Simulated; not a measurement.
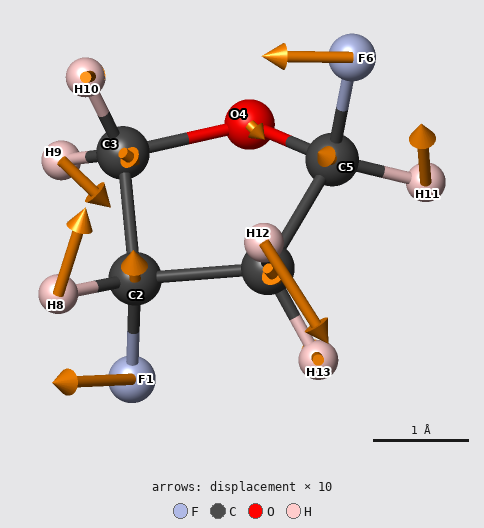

This is a relaxation of C4H6F2O. The starting structure is drawn; orange arrows show the displacements, magnified 10 times. The two geometries are superimposed by the best rigid fit.

The picture is a ball-and-stick view, seen at a tilt.

The start comes from PBE-D4/def2-SVP.

The calculation used an electronic-structure code, RKS PBE0-D4/def2-TZVP. Set-up: force threshold 0.005 eV/Å; at most 150 steps.

> Describe the change and its energy.

An H atom moves most after the best rigid fit: 0.13 Å. By element the largest moves are H 0.13 Å, F 0.12 Å, C 0.04 Å, O 0.02 Å. Near-neighbour distances that change, for instance: C–H 1.115 → 1.096 Å, C–C 1.543 → 1.526 Å, C–O 1.389 → 1.374 Å, C–C 1.527 → 1.514 Å. Over 9 geometry steps the energy falls by 0.058 eV. Largest force component: 0.62 eV/Å at the start, 0.0026 eV/Å at the end. The run took 53 s on 4 threads of Intel Xeon Platinum 8259CL @ 2.50GHz, with other jobs on the host.
